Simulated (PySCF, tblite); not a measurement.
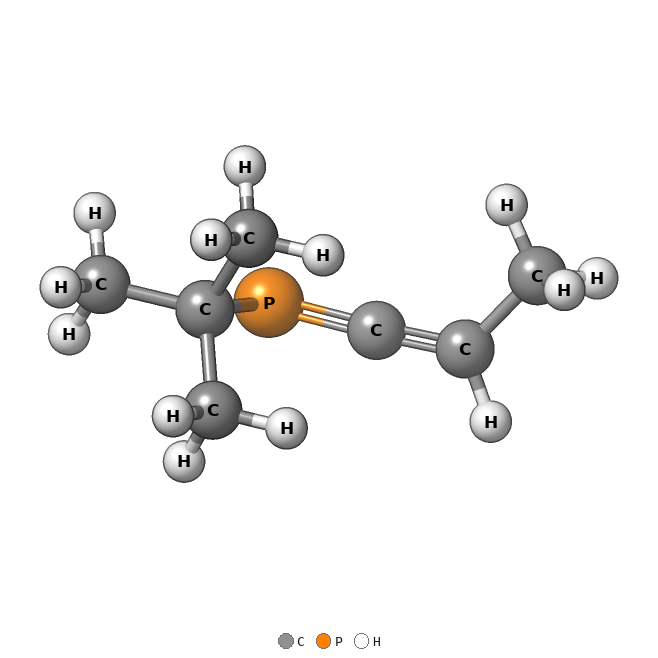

Computed geometry: GFN2-xTB optimisation. A GFN2-xTB frequency run at this geometry shows a minimum.

Identify the structure.

It has 21 atoms: 7 carbon, 13 hydrogen and 1 phosphorus (C₇H₁₃P). Its SMILES string is `CC=C=PC(C)(C)C`. It has no ring. The point group is C1. Coordination: 5 C tetrahedral; 1 C trigonal planar; 1 C linear; 1 P bent.

The parts below concern this one geometry. Atoms keep their numbers from picture to picture.

### Geometry

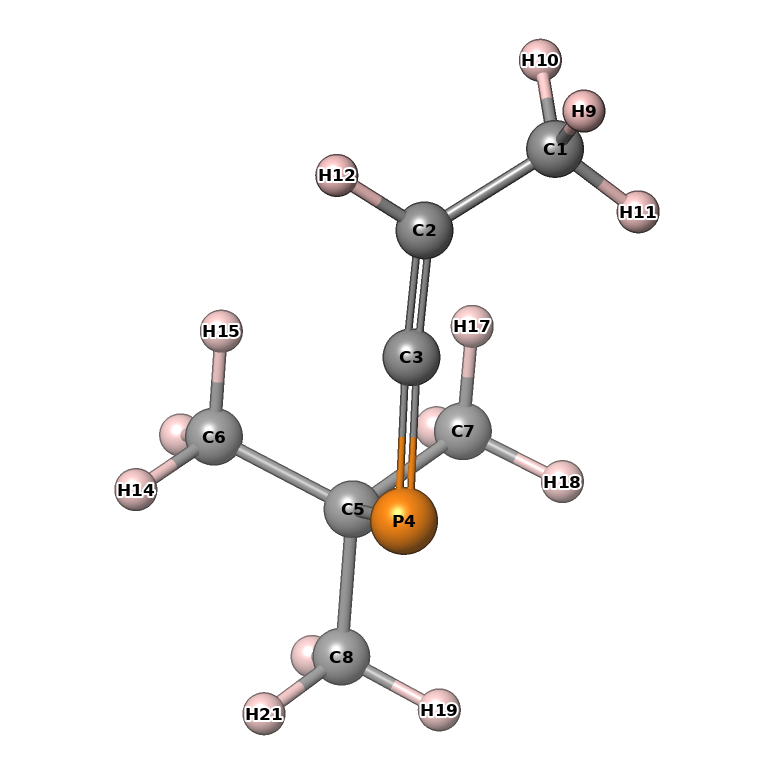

C5 lies behind P4. The molecule seen a little off the P4–C5 bond, P4 in front. Depth is shown by fading: the farther an atom, the more it takes the colour of the background. A GFN2-xTB frequency run at this geometry shows a minimum.

What is the torsion angle C3–P4–C5–C6? The sign is positive where the front bond must turn clockwise to cover the back bond.

−61°, synclinal (gauche).

### Electronic properties

A GFN2-xTB frequency run at this geometry shows a minimum. Properties computed with PBE0/pcSseg-1, gas phase (PySCF 2.14.0).

Predict the main results.

- dipole moment: 1.72 D
- HOMO energy (Kohn–Sham orbital): −6.73 eV
- LUMO energy (Kohn–Sham orbital): −1.17 eV
- HOMO–LUMO gap: 5.57 eV

### NMR shielding

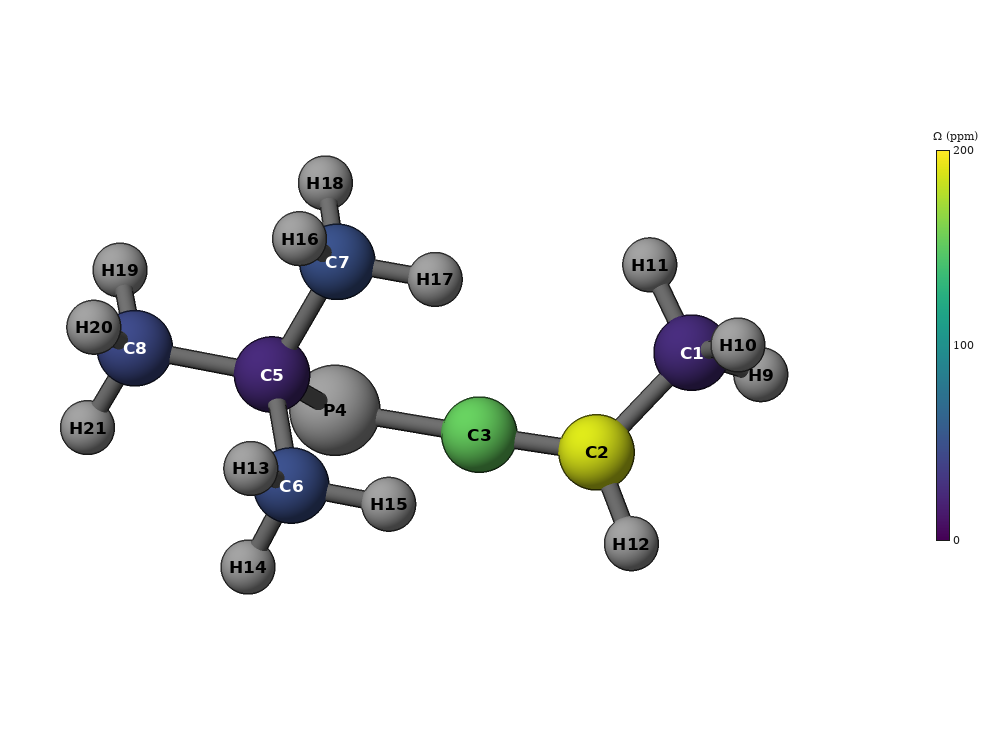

The C atoms are coloured by the span of their shielding tensor. A GFN2-xTB frequency run at this geometry shows a minimum. Properties computed with GIAO PBE0/pcSseg-1 NMR shielding, non-relativistic, gas phase (PySCF 2.14.0). Principal shieldings σ11 ≤ σ22 ≤ σ33, span Ω = σ33 − σ11, skew κ = 3(σiso − σ22)/Ω.

Which C atom has the most anisotropic shielding?

C2, with a span of 188 ppm.

Give the shielding tensors of the C atoms.

```tsv
atom	σ11	σ22	σ33	σiso	Ω	κ
C1	157.5	159.8	182.9	166.7	25.4	0.82
C2	−37.3	101.8	150.8	71.8	188.1	−0.48
C3	−166.9	−54.3	−13.8	−78.3	153.1	−0.47
C5	138.3	142.9	162.5	147.9	24.2	0.62
C6	131.8	148.9	180.2	153.6	48.5	0.29
C7	129.5	148.7	179.9	152.7	50.4	0.24
C8	138.1	144.0	183.0	155.0	44.9	0.74
```

Shieldings and span in ppm.

### Bond orders

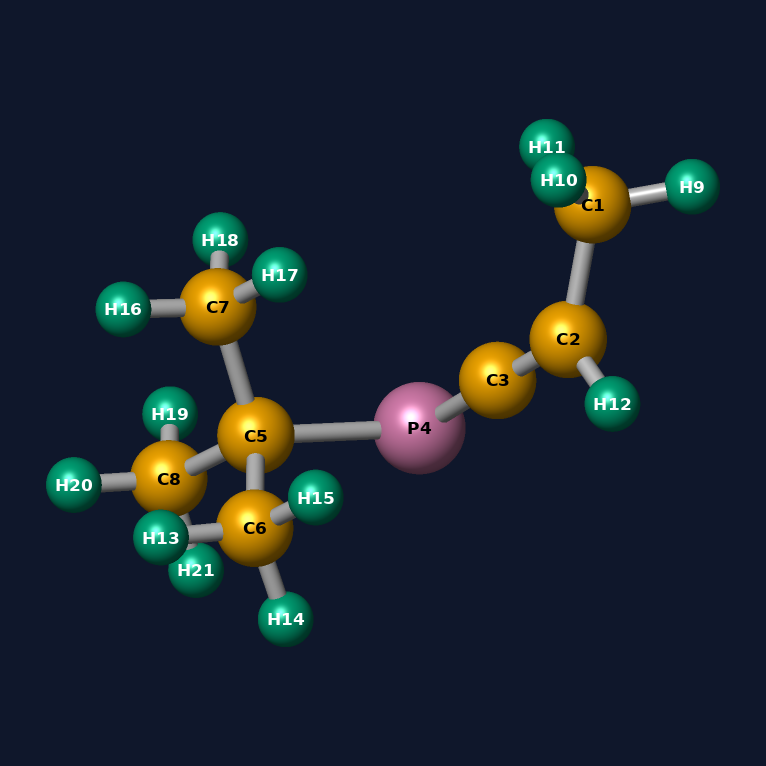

Every bond is drawn as one stick. A GFN2-xTB frequency run at this geometry shows a minimum. Level of theory: PBE0/pcSseg-1 (PySCF 2.14.0).

Which bond between heavy atoms has the lowest Mayer bond order?

P4–C5, 0.88, at 1.918 Å.

List the Mayer bond orders of C1–C2, C2–C3, C3–P4, P4–C5, C5–C6, C5–C7, C5–C8 (bonds between heavy atoms, one of each equivalent set).

```
 bond  Mayer order  length (Å)
C1–C2         1.06       1.500
C2–C3         1.84       1.301
C3–P4         1.84       1.635
P4–C5         0.88       1.918
C5–C6         0.99       1.526
C5–C7         0.99       1.526
C5–C8         1.01       1.528
```

The geometry is semi-empirical. Around P such bond lengths and angles can be off by a tenth of an ångström or more and by several degrees, and values that hang on the shape move with them.

Wall-clock with 21 atoms in the input: PBE0/pcSseg-1 NMR shielding in PySCF, 40 s, on one thread of Arm Neoverse V2. Time covers all that its run computed. The hosts were shared, so the times are rough.
